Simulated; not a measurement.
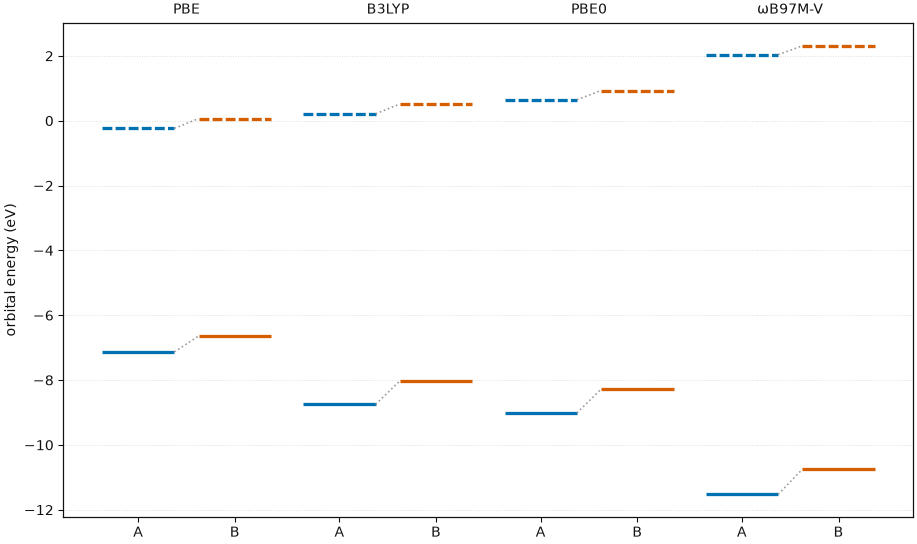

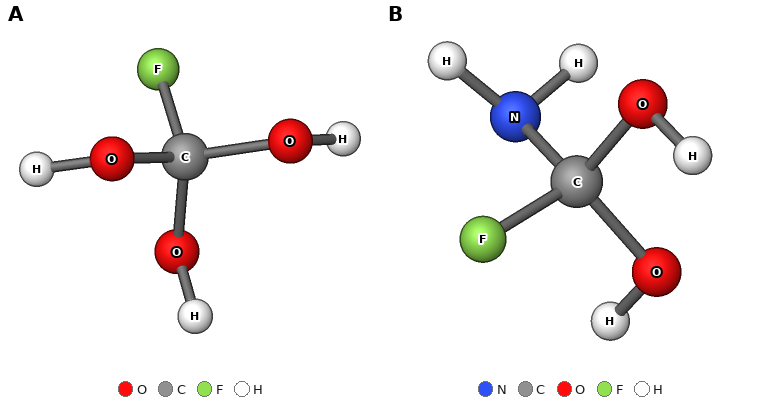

One change: A, CH₃FO₃ (SMILES OC(O)(O)F), becomes B, CH₄FNO₂ (SMILES NC(O)(O)F). OH on C is replaced by NH₂. HOMO (solid) and LUMO (dashed) computed in def2-TZVPP at PBE0-D4/def2-TZVP geometries, both minima by their frequencies, gas phase. Empty levels above zero depend strongly on the basis.

What does the change do to HOMO and LUMO?

PBE: the HOMO rises by 0.49 eV, the LUMO rises by 0.30 eV, and the separation goes from 6.89 to 6.71 eV. B3LYP: the HOMO rises by 0.72 eV, the LUMO rises by 0.30 eV, and the separation goes from 8.96 to 8.54 eV. PBE0: the HOMO rises by 0.74 eV, the LUMO rises by 0.29 eV, and the separation goes from 9.66 to 9.21 eV. ωB97M-V: the HOMO rises by 0.77 eV, the LUMO rises by 0.27 eV, and the separation goes from 13.56 to 13.06 eV.

Do the functionals agree on the effect?

They agree on the direction for both levels; the HOMO shift lies between 0.49 and 0.77 eV and the LUMO shift between 0.27 and 0.30 eV, while the separations themselves differ by up to 6.7 eV between functionals.
